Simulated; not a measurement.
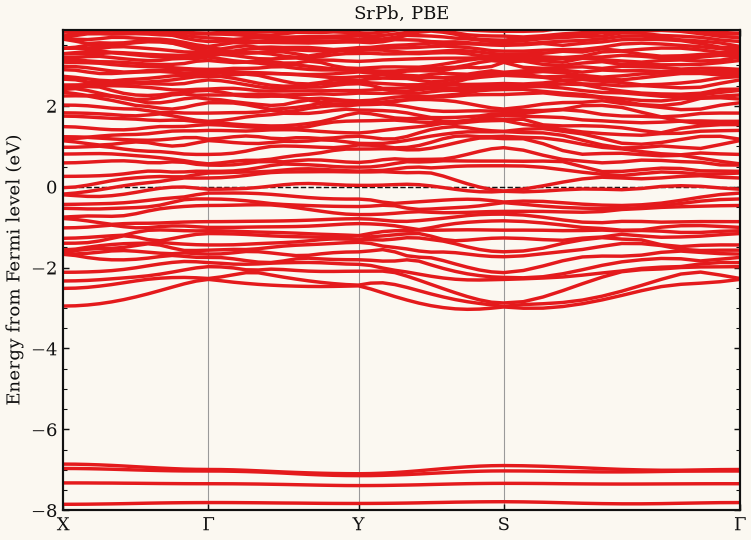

Band structure. Energies are counted from the Fermi level.

System: a (111) slab cut from SrPb (Cmcm), ended by SrPb planes, 16 atoms in the cell.

```xyz
16
Lattice="6.9544 0.0000 0.0000 -1.8899 6.4456 0.0000 0.0000 0.0000 27.5690" Properties=species:S:1:pos:R:3 pbc="T T T"
Sr    2.1371    2.1374    7.6256
Pb    5.6485    1.4715    7.6475
Pb    0.4233    0.0892    9.8272
Sr    2.0252    6.0174   10.1383
Sr    5.4953    3.2172   10.7412
Pb    1.9898    2.6041   11.0344
Pb    3.6476    1.1127   13.2725
Sr    0.1780    0.4860   13.3605
Sr    1.7857    4.1681   14.2085
Pb    5.2705    3.5414   14.2965
Pb   -0.0261    2.0500   16.5346
Sr    3.4228    1.4369   16.8278
Sr    5.0030    5.0823   17.4307
Pb    1.5404    4.5649   17.7418
Pb    3.2696    3.1825   19.9215
Sr   -0.1734    2.5167   19.9434
```

Computed with an electronic-structure code: DFT PBE, scalar-relativistic, plane waves, PAW, no spin polarisation, 5×6×1 k mesh, 420 eV cutoff.

### Metal, semiconductor or insulator?

A metal: bands cross the Fermi level along this path.

### By band count a gap could open at this filling. What closes it?

The last band that the electron count would fill rises to 0.08 eV above the Fermi level between Γ and Y, leaving holes there, and the next band dips to 0.18 eV below it at X, holding electrons: an overlap of 0.26 eV, small enough to call it a semimetal.

### Which levels at Γ lie nearest to the Fermi level?

At Γ the nearest levels lie 0.06 eV below and 0.22 eV above the Fermi level.

### On which lines of the path do bands cross the Fermi level?

Bands cross the Fermi level on every line of the path.

Spin-orbit coupling is left out, which matters for Pb.

Time and hardware: the PBE single point behind this (16 atoms in its input) took 8 min of wall time on 4 threads of Intel Xeon Platinum 8259CL (Skylake/Cascade Lake), with a peak memory of 5.7 GiB. The command was `dft run input.yaml --threads 4 --pin off --max-ram 7168MiB --backend cpu --events-out ev --progress --plain --runs-dir out`. The host was shared, and the program was a development build.
